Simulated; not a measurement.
# What Se does to the states of a Pt surface

Se on a (100) slab of Pt, 5 metal layers, one Se atom per 2 × 2 cell, on a bridge between two metal atoms. Calculated with the PBE functional (a plane-wave cutoff of 420 eV and 8 × 8 × 1 k-points). Curves are smoothed (Gaussian, σ = 0.15 eV).

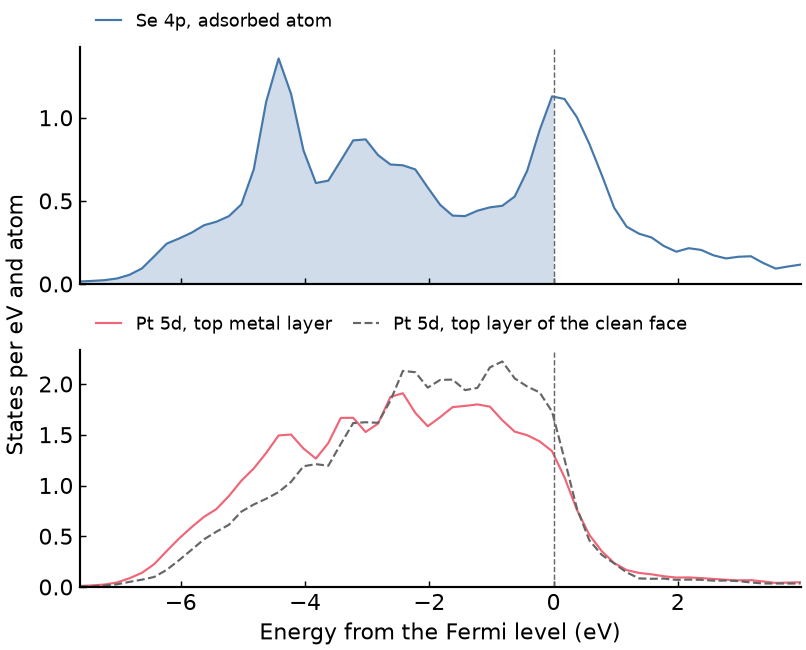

The filled Se 4p states hold 4.2 electrons and peak at −4.4 eV. Counted from −7.6 eV up, the filled Pt 5d states of the top metal layer are centred at −2.7 eV, against −2.4 eV without Se. The work function is 5.06 eV, against 5.67 eV for the clean face.

The run has no spin–orbit coupling, which matters for Pt.

Measured cost of the runs behind these results (PBE, cutoff 420 eV), all on 1 × NVIDIA GB200 with 8 threads of Arm Neoverse V2, shared host:

| run | formula | atoms | k-mesh | wall time |
| --- | --- | --- | --- | --- |
| relaxation of atoms and DOS | Pt | 5 | 14×14×1 | 3.4 s |
| SCF, states at listed k-points and DOS | Pt20Se | 21 | 8×8×1 | 7.8 s |
